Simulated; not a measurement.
# Single-point calculation of Pd2Ru

Pd2Ru (3 atoms in the cell), computed with DFT, PBE, plane waves, PAW, no spin polarisation.

The structure was built on a prototype by a generator; it need not be a known phase. Some settings of this run were made unusual or wrong on purpose. Figures and captions count atoms from 1; the log counts them from 0 in places.

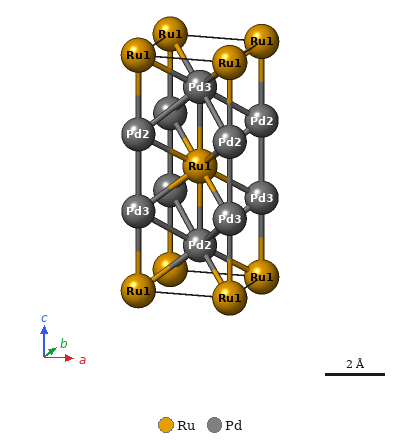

The structure as given in the input (ball-and-stick view of the cell 2 times as large as that of the calculation, set on its symmetry axes, seen slightly off an axis; atoms are numbered from 1 in the order of the input). Near neighbours in the crystal (not all of them lie inside the picture): Ru has 10 Pd at 2.69 to 2.77 Å; Pd has 5 Pd at 2.70 to 2.73 Å and 5 Ru at 2.69 to 2.77 Å.

### Input file
```yaml
crystal:
  lattice:
    - [-1.6493145415, 1.6493145415, 4.1218506268]
    - [1.6493145415, -1.6493145415, 4.1218506268]
    - [1.6493145415, 1.6493145415, -4.1218506268]
  atoms:
    - { symbol: Ru, position: [0.0, 0.0, 0.0] }
    - { symbol: Pd, position: [0.6636597564, 0.6636597564, 0.0] }
    - { symbol: Pd, position: [0.3363402436, 0.3363402436, 0.0] }
basis:
  ecutwfc: 420
kpoints:
  mp_grid: { grid: [1, 1, 1] }
hamiltonian:
  xc: pbe
scf:
  occupations: { method: gaussian, width: 0.1 }
  max_iter: 80
output:
  forces: true
  eigenvalues: true
  stress: true
```

Machine: 1 thread of Arm Neoverse V1, 24 GiB of memory available, shared host.

Command:
```bash
dft run input.yaml --threads 1 --pin off --max-ram 2560MiB --backend cpu --events-out ev --progress --plain --runs-dir out
```

### What the program printed
```
basis.fft_grid_basis auto: the FFT boxes are laid along the combinations [[1, 0, 1], [0, 1, 1], [0, 0, 1]] of the cell's own vectors, 3.299, 3.299 and 4.736 Å long. The dense box has 24×24×32 points. Along the cell's own vectors, as sized, it would have 32×32×32, 1.78 times as many. Of the 16 symmetry operations that the crystal satisfies within crystal.symmetry.tolerance (time reversal apart; of a slab, those that keep its plane) the dense box along the cell's own vectors carries 16, and the one as laid loses 12 of those. basis.fft_grid_basis: typed keeps the cell's own vectors: state it where this run's energies or levels are differenced outside the engine with another run's, or held beside a run that keeps those vectors.
Engine: dft, aarch64-unknown-linux-gnu
Pseudopotentials: kind: paw
Pseudopotential: Ru, paw, valence charge 16, recommended cutoff 420 eV (normal), Ru.paw
Pseudopotential: Pd, paw, valence charge 18, recommended cutoff 420 eV (normal), Pd.paw
Functional definition: PBE
  parameter kappa = 0.804
  parameter beta = 0.06672455060314922
  exchange = pbe_x(kappa = kappa, mu = beta*pi^2/3)
  correlation = pbe_c(beta = beta)
Crystal: 3 atoms, lattice volume = 44.850 Å³
Basis set: ecut = 420 eV, 881 PW (Γ), FFT grids on a1+a3, a2+a3, a3, exchange–correlation on 48×48×64 points (8 copies of the dense FFT grid, shifted against one another)
Bands: 32, of which v1, the nominal top of the filled ones, is band 26 counted from 1 (25 counted from 0)
Symmetry: 16 space group operations
Space group: I4/mmm (ITA 139), of the structure as read, at distance tolerance 3.6e-5 Å
k-points: 1
Non-local potential: Ru, projectors of the file, l = 0: 3, l = 1: 2, l = 2: 2, l = 3: 1
Non-local potential: Pd, projectors of the file, l = 0: 2, l = 1: 2, l = 2: 2, l = 3: 1
PAW form: soft (Blöchl's): semilocal exchange-correlation on the pseudo side does not see the compensation charge
PAW one-centre angular grid: Ru, 590 points (default); XC on 64 Gauss nodes
PAW one-centre angular grid: Pd, 590 points (default); XC on 64 Gauss nodes
Initial density: superposition of atomic densities (neutral atoms: chi_scale 0, normalization atom), corrected by the library's trained network
Initial wavefunctions: pseudopotential atomic-orbital guess
Functional: x = pbe(κ = 0.804, μ = 0.2195149727645171), c = pbe(β = 0.06672455060314922)
SCF iter   1: F=—  HF=-19830.758735 eV  |F-HF|=—  |Δ(HF+E_count)|=         —  Δρ=1.40e-1  dr2=2.44e0  ethr=1.77e-3  ⟨swp⟩=5.0  Hψ=122  notcnv=0
preconditioner: auto → none  [insulator: Δε(μ)=1.029 eV  Ē_g=9.372 eV  σ=0.100 eV  W_gap=1.00  n_scr=14 (ndim 8)  ℏωp=29.3 eV  f_vac=0.000  D(μ)=0.00/eV (n_scr^D=0)  ε∞_Penn≈10.8]
SCF iter   2: F=—  HF=-19829.827754 eV  |F-HF|=—  |Δ(HF+E_count)|=   9.31e-1  Δρ=5.82e-2  dr2=4.50e-1  ethr=1.77e-3  ⟨swp⟩=2.0  Hψ=68  notcnv=0  defer=2
SCF iter   3: F=—  HF=-19829.757067 eV  |F-HF|=—  |Δ(HF+E_count)|=   7.07e-2  Δρ=5.05e-2  dr2=1.03e0  ethr=8.66e-4  ⟨swp⟩=3.0  Hψ=49  notcnv=0  defer=2
SCF iter   4: F=—  HF=-19829.712650 eV  |F-HF|=—  |Δ(HF+E_count)|=   4.44e-2  Δρ=6.72e-3  dr2=3.11e-2  ethr=8.66e-4  ⟨swp⟩=2.0  Hψ=41  notcnv=0  defer=1
SCF iter   5: F=—  HF=-19829.710534 eV  |F-HF|=—  |Δ(HF+E_count)|=   2.12e-3  Δρ=1.21e-2  dr2=5.90e-2  ethr=5.99e-5  ⟨swp⟩=2.0  Hψ=41  notcnv=0  defer=1
SCF iter   6: F=—  HF=-19829.708575 eV  |F-HF|=—  |Δ(HF+E_count)|=   1.96e-3  Δρ=7.64e-3  dr2=2.19e-2  ethr=5.99e-5  ⟨swp⟩=1.0  Hψ=31  notcnv=0  defer=1
SCF iter   7: F=—  HF=-19829.707392 eV  |F-HF|=—  |Δ(HF+E_count)|=   1.18e-3  Δρ=2.54e-3  dr2=2.37e-3  ethr=4.20e-5  ⟨swp⟩=1.0  Hψ=31  notcnv=0  defer=1
SCF iter   8: F=—  HF=-19829.707244 eV  |F-HF|=—  |Δ(HF+E_count)|=   1.48e-4  Δρ=5.95e-4  dr2=1.44e-4  ethr=4.55e-6  ⟨swp⟩=1.0  Hψ=31  notcnv=0
automatic band count: iteration 8 solves 31 bands in place of 32: the levels show a gap, and the empty bands left out lie too high to hold charge; the band table lists the bands solved (type scf.n_extra_bands for more)
SCF iter   9: F=—  HF=-19829.707243 eV  |F-HF|=—  |Δ(HF+E_count)|=   9.11e-7  Δρ=2.99e-4  dr2=2.07e-5  ethr=2.78e-7  ⟨swp⟩=2.0  Hψ=32  notcnv=0
SCF iter  10: F=—  HF=-19829.707219 eV  |F-HF|=—  |Δ(HF+E_count)|=   2.44e-5  Δρ=2.41e-4  dr2=1.63e-5  ethr=3.97e-8  ⟨swp⟩=1.0  Hψ=31  notcnv=0
SCF iter  11: F=—  HF=-19829.707218 eV  |F-HF|=—  |Δ(HF+E_count)|=   1.22e-6  Δρ=5.96e-5  dr2=1.08e-6  ethr=3.14e-8  ⟨swp⟩=1.0  Hψ=31  notcnv=0
SCF iter  12: F=-19829.707218 eV  HF=-19829.707218 eV  |F-HF|=1.86e-9  |Δ(HF+E_count)|=   8.97e-8  Δρ=2.86e-6  dr2=2.39e-9  ethr=1.92e-10  ⟨swp⟩=3.0  Hψ=117  notcnv=0
SCF 1 converged in 12 iterations: F = -19829.707218 eV  dr2 = 2.39e-9
  greatest PAW one-centre occupation: 0.999 electrons in one spin orbital (limit 2), on the Pd atom at site 1 (counted from 0), in its partial waves of l = 0
```

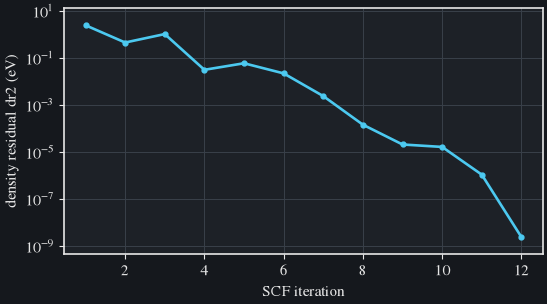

Convergence of the self-consistent field: density residual dr2 against the SCF iteration. The residual comes down, with one marked jump up, by a factor of about 2.5, at step 3.

```
SCF converged after 12 iterations
Free energy (F): -19829.707218 eV
Harris-Foulkes:  -19829.707218 eV  (|F-HF|=1.86e-9)
Internal energy: -19829.657798 eV  (E = F + TS)
E sigma→0 (E₀):  -19829.682508 eV
Entropy (-TS):   -0.049420 eV (-16.473 meV/atom)
Fermi energy:    19.334508 eV
--- Per-component energies (eV) ---
  E_band       = -383.597173
  E_kinetic    = 1534.663937
  E_local      = -4928.821573  (includes V_loc(G=0)·N_el)
  E_nonlocal   = 774.407144
  E_hartree    = 1889.361594
  E_xc         = -527.576242
  E_vxc        = -661.996114  (∫ρ·V_xc dr)
  E_paw        = -10960.684800  (= ΣΔE_a)
  E_vpaw       = -880.577627  (= ΣTr[D̂ρ^β])
  E_aug_tail   = 0.000292  (compensation charges beyond the density's cutoff)
  E_ewald      = -7611.008150
  E_smearing   = -0.049420  (= −TS)
  E_closure    = 0.000000  (closes the sum)
  Σ components = -19829.707218   (vs F -19829.707218, Δ=0.00e0)
--- Forces (eV/Å), atoms counted from 1 ---
  atom   1  Ru    -0.00000000    -0.00000000     0.00000000
  atom   2  Pd     0.00000000     0.00000000    -4.10441532
  atom   3  Pd     0.00000000     0.00000000     4.10441532
  max |Σ_I F_I| component: 1.45e-24 eV/Å
--- Stress (GPa, compression-positive) ---
      -14.583948       0.000000       0.000000
        0.000000     -14.583948       0.000000
        0.000000       0.000000     -59.902707
  P = ⅓ Tr σ = -29.6902 GPa (-296.902 kbar)
--- Band table (eV) ---
  k-point 0: bands = ["-64.5694", "-64.5180", "-52.3932", "-30.4784", "-30.4784", "-30.3554", "-30.3554", "-30.0158", "-29.7902", "-22.8508", "-22.8508", "-21.3142", "12.7544", "15.3849", "15.4496", "15.9739", "16.3165", "16.4968", "17.5261", "17.5261", "17.5785", "17.5785", "18.4881", "18.6502", "19.2143", "19.2143", "19.4297", "19.9112", "26.0978", "26.7826", "32.4855"]
```

### What the run reported

| quantity | value |
| --- | --- |
| outcome | converged |
| space group (tolerance 0.01 Å) | I4/mmm (139) |
| electrons treated | 52 |
| free energy | −19829.7072 eV |
| Fermi energy | 19.335 eV |
| gap on the k-point mesh | 0.22 eV |
| pressure | −29.69 GPa |
| largest force (length of the vector) | 4.104 eV/Å |
| wall time | 0.72 s |
| peak memory | 0.26 GiB |

### What went wrong

A setting was made wrong on purpose: one k-point for a small cell (`kpoints.mp_grid.grid`). One point cannot sample the zone of a small cell. The run converged all the same; its numbers are those of the faulty input and shouldn't be used.
